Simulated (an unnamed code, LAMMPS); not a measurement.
# A frame of liquid 52SiO2-48Li2O (mol %) from 3000 K, run at 900 K (69 atoms): a short ab initio trajectory, part 3 of 3

Aim: follow a frame of liquid 52SiO2-48Li2O (mol %) from 3000 K, run at 900 K (69 atoms) for a short time with forces from DFT, then look at structure and electrons in the last frame.

unnamed code; Kohn-Sham DFT, PBE, PAW (set soft_2), plane waves.

The cell: 12 Si, 22 Li and 35 O. The starting topology of bonds comes from the classical model. The cell was made at 3000 K but the dynamics is set to 900 K: the trajectory isn't one at 3000 K. The Brillouin zone is sampled at Γ only, in a cell whose shortest periodic width is 9 Å.

So far, density (g/cm³): step 4 (local order late in the run) 2.33.

## 5. Single point at the last frame

The last frame is solved once more, with the analyses that the dynamics left out.

Input file input.yaml:

```yaml
crystal:
  lattice:
    - [9.0778, 0.0, 0.0]
    - [0.0, 9.0778, 0.0]
    - [0.0, 0.0, 9.0778]
  atoms:
    - { symbol: Si, position: [0.928, 0.84647, 0.80196] }
    - { symbol: Si, position: [0.76745, 0.12448, 0.34577] }
    - { symbol: Si, position: [0.1583, 0.75354, 0.10364] }
    - { symbol: Si, position: [0.16003, 0.06696, 0.00458] }
    - { symbol: Si, position: [0.82397, 0.21905, 0.0235] }
    - { symbol: Si, position: [0.15768, 0.68937, 0.63471] }
    - { symbol: Si, position: [0.64261, 0.70554, 0.35983] }
    - { symbol: Si, position: [0.32704, 0.9715, 0.72617] }
    - { symbol: Si, position: [0.57855, 0.3717, 0.46844] }
    - { symbol: Si, position: [0.70406, 0.39723, 0.78134] }
    - { symbol: Si, position: [0.32795, 0.45798, 0.09008] }
    - { symbol: Si, position: [0.23165, 0.37057, 0.53039] }
    - { symbol: Li, position: [0.96542, 0.42042, 0.2109] }
    - { symbol: Li, position: [0.41244, 0.52373, 0.85295] }
    - { symbol: Li, position: [0.20018, 0.28448, 0.2478] }
    - { symbol: Li, position: [0.64002, 0.48617, 0.08835] }
    - { symbol: Li, position: [0.1079, 0.08031, 0.55356] }
    - { symbol: Li, position: [0.57456, 0.84435, 0.60679] }
    - { symbol: Li, position: [0.41892, 0.81937, 0.15296] }
    - { symbol: Li, position: [0.47189, 0.21479, 0.91713] }
    - { symbol: Li, position: [0.49626, 0.09807, 0.57358] }
    - { symbol: Li, position: [0.94148, 0.33976, 0.52868] }
    - { symbol: Li, position: [0.72047, 0.05282, 0.72402] }
    - { symbol: Li, position: [0.04686, 0.50979, 0.91853] }
    - { symbol: Li, position: [0.83677, 0.70772, 0.13867] }
    - { symbol: Li, position: [0.02885, 0.2032, 0.77032] }
    - { symbol: Li, position: [0.30854, 0.92929, 0.37691] }
    - { symbol: Li, position: [0.02558, 0.83443, 0.3325] }
    - { symbol: Li, position: [0.3832, 0.62503, 0.38883] }
    - { symbol: Li, position: [0.69566, 0.74766, 0.85387] }
    - { symbol: Li, position: [0.71888, 0.90813, 0.1423] }
    - { symbol: Li, position: [0.87957, 0.88607, 0.48523] }
    - { symbol: Li, position: [0.84073, 0.58123, 0.67058] }
    - { symbol: Li, position: [0.12632, 0.58435, 0.33218] }
    - { symbol: O, position: [0.00798, 0.67366, 0.1873] }
    - { symbol: O, position: [0.9909, 0.97789, 0.70653] }
    - { symbol: O, position: [0.97516, 0.14105, 0.97874] }
    - { symbol: O, position: [0.83969, 0.86132, 0.96013] }
    - { symbol: O, position: [0.10434, 0.40413, 0.38903] }
    - { symbol: O, position: [0.29877, 0.04169, 0.54621] }
    - { symbol: O, position: [0.63099, 0.54543, 0.84681] }
    - { symbol: O, position: [0.87775, 0.39516, 0.70552] }
    - { symbol: O, position: [0.11737, 0.76738, 0.48408] }
    - { symbol: O, position: [0.47864, 0.39584, 0.01888] }
    - { symbol: O, position: [0.25995, 0.07263, 0.16441] }
    - { symbol: O, position: [0.80747, 0.71574, 0.40208] }
    - { symbol: O, position: [0.27729, 0.79423, 0.72486] }
    - { symbol: O, position: [0.15076, 0.27225, 0.64239] }
    - { symbol: O, position: [0.73036, 0.11831, 0.16227] }
    - { symbol: O, position: [0.8322, 0.38198, 0.07256] }
    - { symbol: O, position: [0.7038, 0.23361, 0.8772] }
    - { symbol: O, position: [0.93783, 0.07968, 0.39117] }
    - { symbol: O, position: [0.72612, 0.30706, 0.36472] }
    - { symbol: O, position: [0.02673, 0.67951, 0.77431] }
    - { symbol: O, position: [0.26523, 0.63459, 0.9952] }
    - { symbol: O, position: [0.50423, 0.96186, 0.74843] }
    - { symbol: O, position: [0.39559, 0.31181, 0.46759] }
    - { symbol: O, position: [0.59504, 0.34126, 0.64585] }
    - { symbol: O, position: [0.18698, 0.3623, 0.02993] }
    - { symbol: O, position: [0.33303, 0.49662, 0.26378] }
    - { symbol: O, position: [0.66181, 0.04725, 0.4757] }
    - { symbol: O, position: [0.28253, 0.10849, 0.86925] }
    - { symbol: O, position: [0.63644, 0.71691, 0.17892] }
    - { symbol: O, position: [0.49664, 0.79984, 0.42024] }
    - { symbol: O, position: [0.24632, 0.78425, 0.25523] }
    - { symbol: O, position: [0.57471, 0.54575, 0.43527] }
    - { symbol: O, position: [0.78081, 0.78949, 0.70046] }
    - { symbol: O, position: [0.24793, 0.53146, 0.61634] }
    - { symbol: O, position: [0.10367, 0.90038, 0.98957] }
kpoints:
  mp_grid: { grid: [1, 1, 1] }
hamiltonian:
  xc: pbe
scf:
  occupations: { method: fixed }
output:
  forces: true
  stress: true
  populations: intrinsic
  dos:
    method: { smearing: { sigma: 0.1 } }
    de: 0.1
    projected: { site_lists: { Li: [Li], O: [O], Si: [Si] } }
  eigenvalues: true
  write_density: true
  write_potential: true
  volumetric_format: npy
  elf: true
```

Started as:

```
$ dft run input.yaml --threads 4 --pin off --max-ram 8192MiB --backend cpu --events-out ev --progress --plain --runs-dir out
```

Numbers of over 12 decimals in the logs are rounded to 6 here.

The program printed:

```text
[...]
Crystal: 69 atoms, lattice volume = 748.069 Å³
Basis set: ecut = 420 eV, 14771 PW (Γ), exchange–correlation on 128×128×128 points (8 copies of the dense FFT grid, shifted against one another)
Bands: 231, of which v1, the nominal top of the filled ones, is band 162 counted from 1 (161 counted from 0)
Symmetry: 1 space group operations
[...]
k-points: 1
[...]
SCF iter   1: F=—  HF=-32058.538771 eV  |F-HF|=—  |Δ(HF+E_count)|=         —  Δρ=2.56e-3  dr2=5.52e-2  ethr=1.77e-3  ⟨swp⟩=5.0  Hψ=822  notcnv=0  defer=64
[...]
SCF iter   9: F=-32058.536963 eV  HF=-32058.536963 eV  |F-HF|=7.25e-9  |Δ(HF+E_count)|=   3.28e-7  Δρ=3.16e-6  dr2=7.07e-8  ethr=3.09e-11  ⟨swp⟩=20.0  Hψ=2059  notcnv=0
SCF 1 converged in 9 iterations: F = -32058.536963 eV  dr2 = 7.07e-8
[...]
SCF converged after 9 iterations
Free energy (F): -32058.536963 eV
[...]
Internal energy: -32058.536963 eV  (E = F + TS)
E sigma→0 (E₀):  -32058.536963 eV
Fermi energy:    3.900930 eV
[...]
--- Forces (eV/Å), atoms counted from 1 ---
  atom   1  Si    -1.82298857    -1.52075009    -0.13840424
  atom   2  Si    -0.09304828     0.22419478     2.49449722
  atom   3  Si    -0.69323376    -1.30171684    -0.22257481
  atom   4  Si     1.98078248     2.27663076     3.32403374
  atom   5  Si    -1.94940639    -1.62649718     0.48000205
  atom   6  Si     0.36546554     1.62616263     1.62039879
  atom   7  Si    -3.33150353     0.19586352     0.27687824
  atom   8  Si    -0.34267246     0.60018249    -2.33672079
  atom   9  Si    -1.08960263    -0.17748335    -0.51857457
  atom  10  Si     1.49976604    -1.29806924    -0.53266143
  atom  11  Si    -1.81439967     0.86591082     0.58306095
  atom  12  Si    -0.63379545     0.85628074    -2.43458646
  atom  13  Li     0.41566792     0.50972095     0.39634814
  atom  14  Li     0.36473092     0.62290699    -0.67699474
[...]
atom  68  O      0.54294718     0.95947562     0.11591072
  atom  69  O      1.18653765    -3.62288576     0.81793225
  max |Σ_I F_I| component: 1.04e-4 eV/Å
--- Stress (GPa, compression-positive) ---
       -0.639081       5.030634      -0.212255
        5.030629       1.993734       0.742858
       -0.212262       0.742857      -0.838295
  P = ⅓ Tr σ = 0.1721 GPa (1.721 kbar)
--- Band table (eV) ---
[...]
--- intrinsic populations: 69 sites ---
  site symbol       q [e]
     0     Si      2.4913
     1     Si      2.4940
     2     Si      2.5250
[...]
68      O      6.8257
  spilling = -0.000000 (of n_electrons = 324.000000)
```

The job ended after 5.5 s (4 threads of Arm Neoverse V2, shared host; peak memory 0.85 GiB; 20 s of CPU time).

Numbers from this run:

```yaml
free_energy: -32058.5370 eV
free_energy_per_atom: -464.6165 eV/atom
scf_cycles: 9
pressure: 0.1721 GPa
r_m_s_force_component: 1.12 eV/Å
longest_force: 4.49 eV/Å
fermi_energy: 3.901 eV
spacing_of_highest_filled_and_lowest_empty_level: 3.033 eV
```

Length of the force by element:

```tsv
element	coordination	atoms	mean length of the force (eV/Å)	spread	least	most
Li	all	22	1.03	0.543	0.460	2.48
O	all	35	1.88	0.856	0.517	4.02
Si	all	12	2.47	0.804	1.22	4.49
```

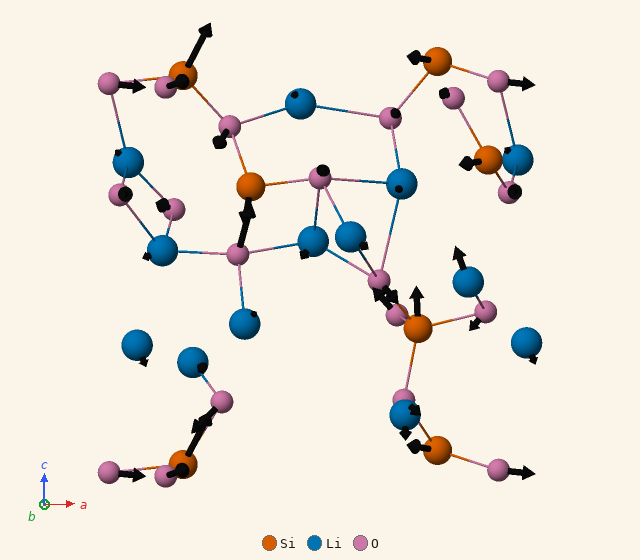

Forces as arrows; the longest in the cell is 4.49 eV/Å. Drawn is a slice 4 Å thick, seen along the normal of the ac plane. Bonds to atoms that aren't drawn are left out.

Intrinsic-atomic-orbital charges by element:

```tsv
element	coordination	atoms	mean charge (e)	spread	least	most
Li	all	22	0.784	0.0144	0.761	0.821
O	all	35	-1.02	0.106	-1.20	-0.826
Si	all	12	1.54	0.0668	1.42	1.65
```

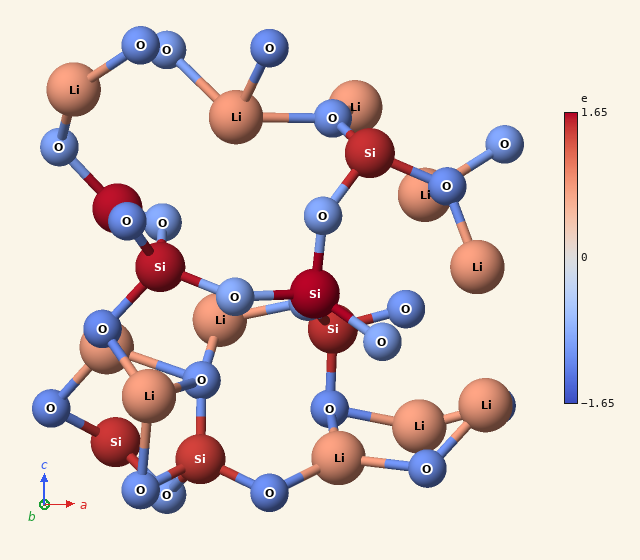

Atoms coloured by intrinsic-atomic-orbital charge. Drawn is a slice 5 Å thick, seen along the normal of the ac plane.

States in the cell by windows of 1 eV, zero at the Fermi level; the larger projections on atomic orbitals stand beside the total:

```tsv
from (eV)	to (eV)	total	O p	Si p	O s
-18	-17	20.0	0.4	2.3	15.7
-17	-16	16.1	0.2	1.9	13.3
-16	-15	2.2	0.0	0.2	1.8
-15	-10	0.0	0.0	0.0	0.0
-10	-9	4.0	2.6	0.3	0.2
-9	-8	5.7	3.8	0.5	0.3
-8	-7	5.4	3.7	0.6	0.3
-7	-6	12.6	9.1	1.8	0.6
-6	-5	17.9	13.4	2.2	1.1
-5	-4	27.3	22.2	2.5	1.1
-4	-3	35.9	31.1	2.0	0.9
-3	-2	40.8	37.6	0.9	0.4
-2	-1	35.5	33.6	0.6	0.2
-1	0	23.6	22.6	0.3	0.1
0	1	1.2	1.1	0.0	0.0
1	2	0.0	0.0	0.0	0.0
2	3	0.6	0.0	0.0	0.2
3	4	1.4	0.1	0.1	0.4
4	5	5.8	1.0	1.0	0.6
```

With fixed occupations the program's Fermi level is the highest filled level; weight inside the gap is the broadening of levels at its edges.

Between -26 and -18 eV lie 32 more states.

The stored curve holds about 280 of the 324 electrons; the rest, give or take the few that broadening carries across the Fermi level, lie in deeper levels below its range.

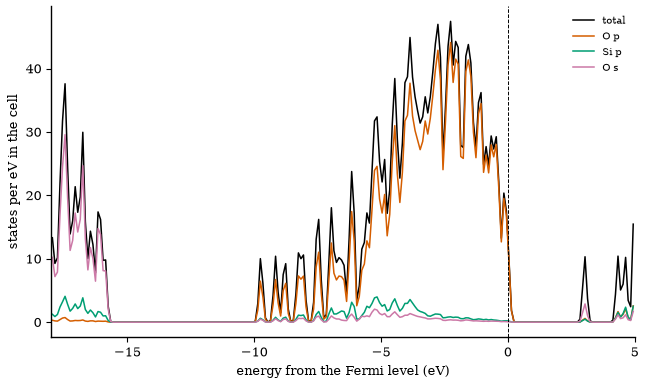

Total and projected density of states, with the broadening of the input.

The levels nearest the highest filled one (over half full), pooled over k-points and spins:

```tsv
level less the highest filled one (eV)	occupation
-0.469	2
-0.417	2
-0.385	2
-0.189	2
-0.122	2
0	2
3.03	0
4.34	0
4.63	0
4.99	0
5.02	0
5.11	0
```

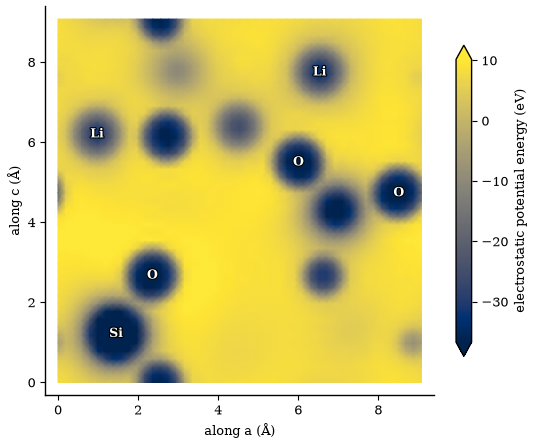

Electrostatic potential energy in the ac plane at fractional y = 0.067, with atoms of Si and Li and O within 0.2 Å of it. With pseudopotentials it is smooth inside the atoms' cores, unlike the true potential. The map starts off the cell's origin, so that atoms lie inside it.

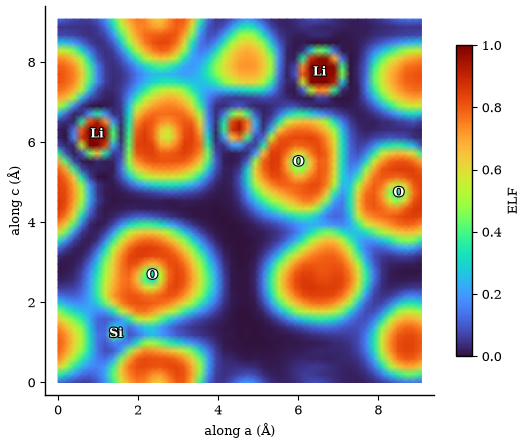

ELF in the ac plane at fractional y = 0.067, with atoms of Si and Li and O within 0.2 Å of it. It is the smooth field of the valence electrons, not physical close to the nuclei. The map starts off the cell's origin, so that atoms lie inside it.

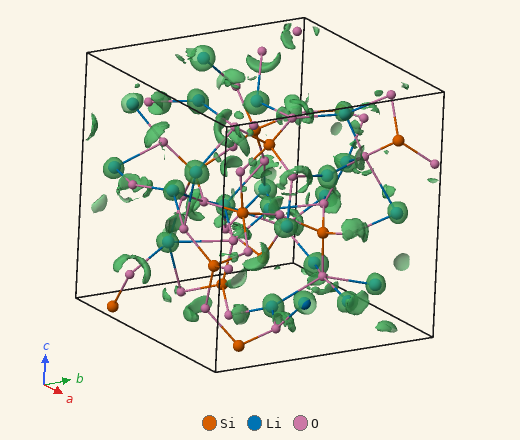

Surface of ELF = 0.85. Bonds to atoms that aren't drawn are left out.

Mean intrinsic-atomic-orbital charges: Li +0.78, O -1.02, Si +1.54 e.

The surroundings of Si4, which bears the longest force, nearest first, numbered as they follow in the input and with coordinates relative to it.

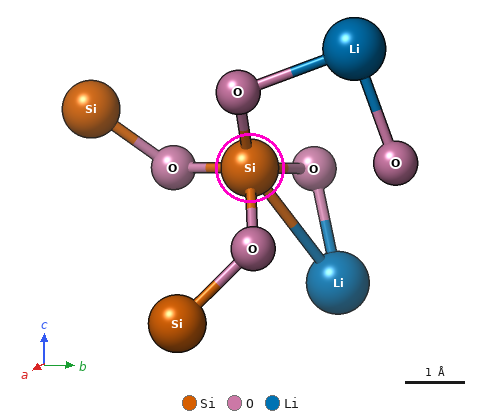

The atoms of the table, within 3.1 Å (arrows a, b, c point along x, y, z); some may hide others; the central atom is ringed.

```tsv
atom	x	y	z	distance (Å)	bonds	intrinsic-atomic-orbital charge (e)	Fx	Fy	Fz (eV/Å)
Si4	0.00	0.00	0.00	0.00	4	1.56	1.98	2.28	3.32
O69	-0.51	-1.51	-0.14	1.60	2	-0.83	1.19	-3.62	0.82
O62	1.11	0.38	-1.23	1.70	3	-0.87	-1.06	-2.25	-1.21
O45	0.91	0.05	1.45	1.71	3	-1.01	-1.93	0.78	-2.09
O37	-1.68	0.67	-0.23	1.82	3	-0.88	2.24	-0.09	-0.24
O59	0.24	2.68	0.23	2.70	3	-1.07	-0.44	0.24	0.83
Li26	-1.19	1.24	-2.13	2.73	4	0.78	-0.37	-0.14	0.36
Si3	-0.02	-2.85	0.90	2.98	4	1.48	-0.69	-1.30	-0.22
Li15	0.36	1.97	2.21	2.98	4	0.79	0.49	-0.91	-0.24
Si8	1.52	-0.87	-2.53	3.07	4	1.50	-0.34	0.60	-2.34
```

The column of bonds counts only the pairs O-Li within 2.38 Å, O-Si within 2.16 Å; other neighbours, such as metal atoms beside each other in a compound, aren't counted, and periodic images can show an atom twice.

## 6. A repeat

The input is that of the reference in all keys that bear on the result, so the run is a repeat.

input.yaml, the sections that differ from step 5:

```yaml
kpoints:
  mp_grid: { grid: [1, 1, 1], shift: [0.0, 0.0, 0.0] }
output:
  forces: true
  stress: true
  populations: true
  dos:
    method: { smearing: { sigma: 0.15 } }
    de: 0.1
    projected: { site_lists: { Li: [Li], O: [O], Si: [Si] } }
  eigenvalues: true
# crystal, hamiltonian, scf: as in step 5
```

The program printed:

```text
[...]
Crystal: 69 atoms, lattice volume = 748.069 Å³
Basis set: ecut = 420 eV, 14771 PW (Γ), exchange–correlation on 128×128×128 points (8 copies of the dense FFT grid, shifted against one another)
Bands: 231, of which v1, the nominal top of the filled ones, is band 162 counted from 1 (161 counted from 0)
Symmetry: 1 space group operations
[...]
k-points: 1
[...]
SCF iter   1: F=—  HF=-32058.538771 eV  |F-HF|=—  |Δ(HF+E_count)|=         —  Δρ=2.56e-3  dr2=5.52e-2  ethr=1.77e-3  ⟨swp⟩=5.0  Hψ=822  notcnv=0  defer=64
[...]
SCF iter   9: F=-32058.536963 eV  HF=-32058.536963 eV  |F-HF|=7.26e-9  |Δ(HF+E_count)|=   3.28e-7  Δρ=3.16e-6  dr2=7.08e-8  ethr=3.09e-11  ⟨swp⟩=16.0  Hψ=1472  notcnv=0
SCF 1 converged in 9 iterations: F = -32058.536963 eV  dr2 = 7.08e-8
[...]
SCF converged after 9 iterations
Free energy (F): -32058.536963 eV
[...]
Internal energy: -32058.536963 eV  (E = F + TS)
E sigma→0 (E₀):  -32058.536963 eV
Fermi energy:    3.900930 eV
[...]
--- Forces (eV/Å), atoms counted from 1 ---
  atom   1  Si    -1.82298833    -1.52075017    -0.13840417
  atom   2  Si    -0.09304804     0.22419488     2.49449705
  atom   3  Si    -0.69323407    -1.30171701    -0.22257482
  atom   4  Si     1.98078236     2.27663055     3.32403317
  atom   5  Si    -1.94940638    -1.62649714     0.48000192
  atom   6  Si     0.36546564     1.62616281     1.62039853
  atom   7  Si    -3.33150332     0.19586353     0.27687829
  atom   8  Si    -0.34267247     0.60018288    -2.33672082
  atom   9  Si    -1.08960255    -0.17748391    -0.51857458
  atom  10  Si     1.49976621    -1.29806926    -0.53266138
  atom  11  Si    -1.81439953     0.86591077     0.58306074
  atom  12  Si    -0.63379540     0.85628109    -2.43458636
  atom  13  Li     0.41566791     0.50972094     0.39634813
  atom  14  Li     0.36473082     0.62290695    -0.67699473
[...]
atom  68  O      0.54294718     0.95947567     0.11591083
  atom  69  O      1.18653758    -3.62288571     0.81793214
  max |Σ_I F_I| component: 1.03e-4 eV/Å
--- Stress (GPa, compression-positive) ---
       -0.639080       5.030634      -0.212256
        5.030629       1.993734       0.742858
       -0.212262       0.742857      -0.838294
  P = ⅓ Tr σ = 0.1721 GPa (1.721 kbar)
--- Band table (eV) ---
[...]
--- Löwdin populations: 69 sites ---
  site symbol       q [e]
     0     Si      2.4767
     1     Si      2.4779
     2     Si      2.5095
[...]
68      O      6.7318
  spilling = 0.012264 (of n_electrons = 324.000000)
```

It took 5 s on 4 threads; peak memory 0.84 GiB; 19 s of CPU time.

Forces differ from those of the single point at the last frame by 0 meV/Å r.m.s., 0 % of their size.

## 7. Results

| Item | Value |
| --- | --- |
| mean temperature, second half | 1204 K |
| temperature swing, second half | 99.99 K |
| free energy per atom | -464.6165 eV/atom |
| pressure | 0.1721 GPa |
| r.m.s. force component | 1.12 eV/Å |
| gap (highest filled to lowest empty level) | 3.033 eV |
| wall time of the 3 DFT runs | 8.3 min |

**Reading.** Over the second half of 200 fs the temperature averages 1204 K with swings of 100 K r.m.s. The mean temperature of 1204 K lies well off the 900 K of the input, so the thermostat hasn't yet brought the run to equilibrium. The run spans 0.20 ps, too short for its means to be equilibrium values. 37 % of the oxygens bridge two formers (Si) and 63 % are non-bridging. The highest filled and lowest empty levels differ by 3.03 eV (at Γ alone); a semilocal functional tends to put such gaps too low. In a disordered cell it changes from sample to sample and from frame to frame.

Caveats: The pressure of a single frame lacks the kinetic term, about 1.5 GPa here.

[Logs are printed without paths, hosts, clocks, repeated set-up lines and the standing remarks that a program may print on its own settings, such as how far it seeks lower states.]

[Hosts, paths, dates, database ids (printed as entryN), source tags and the programs' standing remarks are cut or masked in the printed files.]
